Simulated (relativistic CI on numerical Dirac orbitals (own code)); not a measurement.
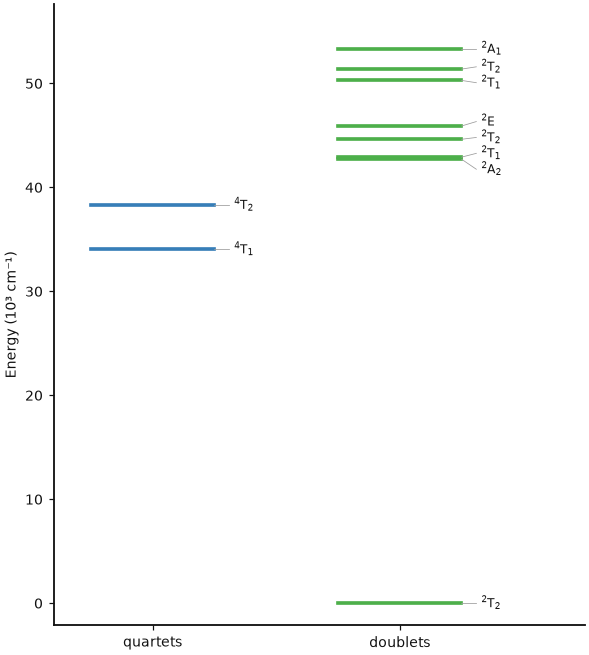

Terms of d⁵ with B = 550 and C = 2,520 cm⁻¹ in a field of Oh symmetry with 10Dq = 46,200 cm⁻¹. Parametric ligand-field model of a d shell (Racah B and C, crystal field, no spin-orbit coupling), computed by exact diagonalisation.

Q: Give the ground term and the d–d bands.

A: The ground term is ²T₂, low spin, with 0.0 electrons in the e pair. Lowest spin-allowed bands: ²A₂ at 42,700 cm⁻¹, ²T₁ at 42,900 cm⁻¹ and ²T₂ at 44,600 cm⁻¹. Lowest spin-forbidden terms: ⁴T₁ at 34,000 cm⁻¹ and ⁴T₂ at 38,300 cm⁻¹.
